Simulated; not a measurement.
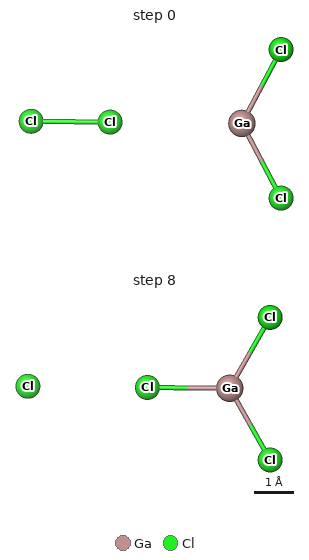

The structure of GaCl4 (multiplicity 2) before (top) and after (bottom) a relaxation, at one scale.

A ball-and-stick model, seen face on.

The run was meant to prepare an end point of a later path (reaction) calculation, from a guessed geometry; whether the relaxed structure still is that end point isn't judged here.

All numbers below come from UKS B3LYP/def2-SVP.

Input
```yaml
crystal:
  periodic: [false, false, false]
  atoms:
    - { symbol: Ga, position_ang: [0.0, 0.0, -0.360943] }
    - { symbol: Cl, position_ang: [0.0, 0.0, 3.073483] }
    - { symbol: Cl, position_ang: [1.936007, 0.0, -1.382014] }
    - { symbol: Cl, position_ang: [-1.936007, 0.0, -1.382014] }
    - { symbol: Cl, position_ang: [0.0, 0.0, 5.131488] }
magnetization:
  spin_polarized: true
  initial_magnetization: 1
basis:
  gaussian: { orbitals: def2-SVP }
hamiltonian:
  xc: b3lyp
relax:
  f_tol: 0.03
  max_steps: 50
```

Launched with:
```bash
dft run input.yaml --threads 4 --pin off --max-ram 5120MiB --backend cpu --events-out ev --progress --plain --runs-dir out
```

Question: Summarise the run.

Answer: After 8 geometry steps the energy has fallen by 39.5 kcal/mol. The largest force component goes from 0.68 to 0.01 eV/Å. The atom that moves furthest after the best rigid fit is Cl2 (0.97 Å). By element the largest moves are Cl 0.97 Å, Ga 0.32 Å. Near-neighbour distances that change, for instance: Ga1–Cl2 3.434 → 2.145 Å, Cl2–Cl5 2.058 → 3.114 Å, Ga1–Cl3 2.189 → 2.134 Å. New bonds form, among them: Ga1–Cl2 (3.43 → 2.15 Å). Bonds break, among them: Cl2–Cl5 (2.06 → 3.11 Å). Among the angles between lasting bonds that change: Cl3–Ga1–Cl4 124.4° → 120.9°. The run took 65 s on 4 threads of Arm Neoverse V1 (shared host), peak memory 0.48 GiB.

Limits of the set-up: the start holds two separate molecules, 3.4 Å apart at their closest, whose relative position is a soft coordinate and is computed without a dispersion correction.
